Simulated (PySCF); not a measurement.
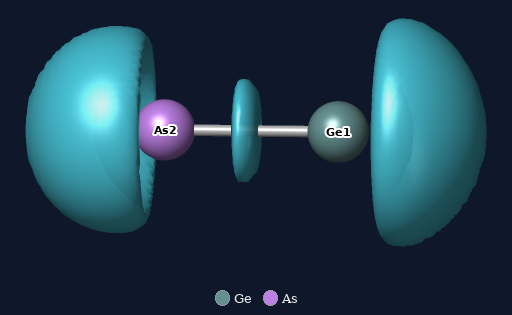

The picture shows: GeAs (charge +1, triplet). Isosurface of the electron localisation function at 0.75 (cyan), seen from one side. Only the valence region is drawn (cores and ρ < 0.01 e/Å³ removed).

Computed with PBE0/def2-TZVPPD, non-relativistic Hamiltonian with scalar-relativistic core potentials where named, at a bond length of 2.412 Å in PySCF 2.14.0.

What do the ELF domains correspond to?

Answer. The surface consists of one region between bonded As–Ge atoms (shared pairs), one lobe on As, pointing away from the bonds (non-bonding electrons) and one lobe on Ge, pointing away from the bonds (non-bonding electrons).

Values along some short contacts:
Ge–As (2.41 Å): the ELF peaks at about 0.80 between the atoms: a shared electron pair.
